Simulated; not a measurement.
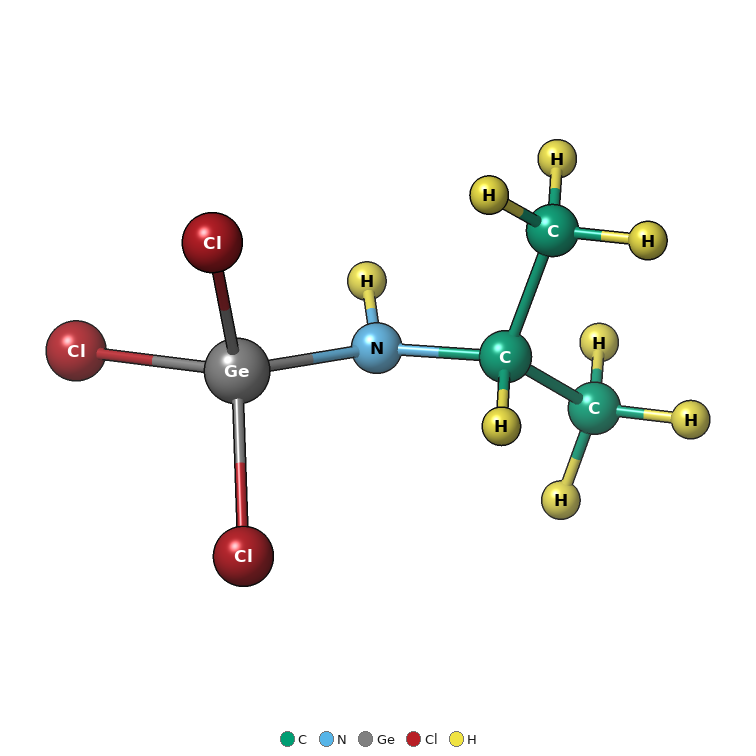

The picture shows the input geometry.

Input:

```yaml
crystal:
  periodic: [false, false, false]
  atoms:
    - {symbol: C, position_ang: [-0.169182, -1.912379, 0.463969]}
    - {symbol: C, position_ang: [-0.387418, -0.460215, 0.073492]}
    - {symbol: C, position_ang: [-1.224164, 0.280704, 1.105536]}
    - {symbol: N, position_ang: [0.910115, 0.172713, -0.158485]}
    - {symbol: Ge, position_ang: [1.147682, 1.473768, -1.367323]}
    - {symbol: Cl, position_ang: [0.599129, 0.735929, -3.286279]}
    - {symbol: Cl, position_ang: [-0.003819, 3.261699, -1.083084]}
    - {symbol: Cl, position_ang: [3.199713, 2.025309, -1.327165]}
    - {symbol: H, position_ang: [-1.124137, -2.424453, 0.601983]}
    - {symbol: H, position_ang: [0.403964, -2.436146, -0.301973]}
    - {symbol: H, position_ang: [0.382904, -1.975474, 1.406981]}
    - {symbol: H, position_ang: [-0.918022, -0.443635, -0.885456]}
    - {symbol: H, position_ang: [-1.393323, 1.317015, 0.807960]}
    - {symbol: H, position_ang: [-0.717163, 0.283294, 2.075655]}
    - {symbol: H, position_ang: [-2.195423, -0.201739, 1.238804]}
    - {symbol: H, position_ang: [1.466546, 0.281010, 0.679487]}
basis:
  gaussian: {orbitals: "6-31G*"}
hamiltonian: {xc: {name: PBE}, dispersion: d3bjatm}
md: {timestep: 1 fs, n_steps: 50, ensemble: nvt_nose_hoover, temperature: 1500, initial_velocities: maxwell_boltzmann, seed: 841}
```

Command:

```sh
dft run in.yaml --threads 5 --pin off --events-out ev --progress --plain --max-ram 66560MiB --backend cpu
```

Result (its end):

```
mean field -98780.78397020 eV, -3630.1268548847 hartree, gradient 1.5e-5 eV, S^2 0.000000; 1 other end points of the search recorded, 0 dependent functions left out
the calculation of the forces begins
reference -98780.78400955 eV, -3630.1268563306 hartree; 58, 58 occupied and 110, 110 virtual orbitals, 2073 factors
md step    50: t =    50.00 fs  T =   631.5 K  F+E_penalty+E_count = -98781.26563114 eV  E_kin = 1.142757 eV  conserved = -98780.28608452 eV  (54 SCF iters, 3 dispersion substeps)
Total energy: -98781.26567048 eV, -3630.1445570434 hartree
Atom 0 at    -0.269073    -2.223765     0.291454 Å, force     1.226442    -0.049149    -1.824637 eV/Å
Atom 1 at    -0.447486    -0.660499     0.204883 Å, force     1.714678     0.924113    -0.818191 eV/Å
Atom 2 at    -1.214765     0.182422     1.238083 Å, force    -1.404691     0.466397     0.094029 eV/Å
Atom 3 at     0.890015     0.058286    -0.093351 Å, force     2.225322    -0.495937     0.904652 eV/Å
Atom 4 at     1.089856     1.518266    -1.224382 Å, force     0.280036    -0.364554    -1.316583 eV/Å
Atom 5 at     0.715731     0.607886    -3.278824 Å, force    -0.256106     0.538671     0.893066 eV/Å
Atom 6 at     0.027637     3.555515    -1.230368 Å, force     0.413361    -1.356023     0.259522 eV/Å
Atom 7 at     3.222732     2.061752    -1.508770 Å, force    -0.603690    -0.196651     0.554896 eV/Å
Atom 8 at    -1.273558    -2.705163     0.536720 Å, force     1.303729     0.252219    -0.245926 eV/Å
Atom 9 at     0.174612    -2.551722    -0.747968 Å, force    -1.581194     0.481182     1.118535 eV/Å
Atom 10 at     0.630417    -2.641771     0.844610 Å, force    -1.209446     0.802464     0.758513 eV/Å
Atom 11 at    -0.935329    -0.394480    -0.793871 Å, force    -0.156943    -0.813165     1.004026 eV/Å
Atom 12 at    -0.986955     1.222105     0.854976 Å, force    -1.152811    -0.541374     0.216048 eV/Å
Atom 13 at    -0.995455     0.319897     2.337715 Å, force     0.494497    -1.087021    -0.743050 eV/Å
Atom 14 at    -2.328904    -0.145200     1.167376 Å, force     1.355845     0.946213     0.071091 eV/Å
Atom 15 at     1.843849    -0.163652     0.434415 Å, force    -2.649030     0.492614    -0.925989 eV/Å
Dipole moment:    -0.222882    -0.632067     0.762220 e Å
```

The calculation finished and met its thresholds.

Cost: the run behind this (16 atoms in its input) needed 3.5 min of wall time on 5 threads of AMD EPYC 7R13. The host was shared, so the time is rough. The program was a development build.
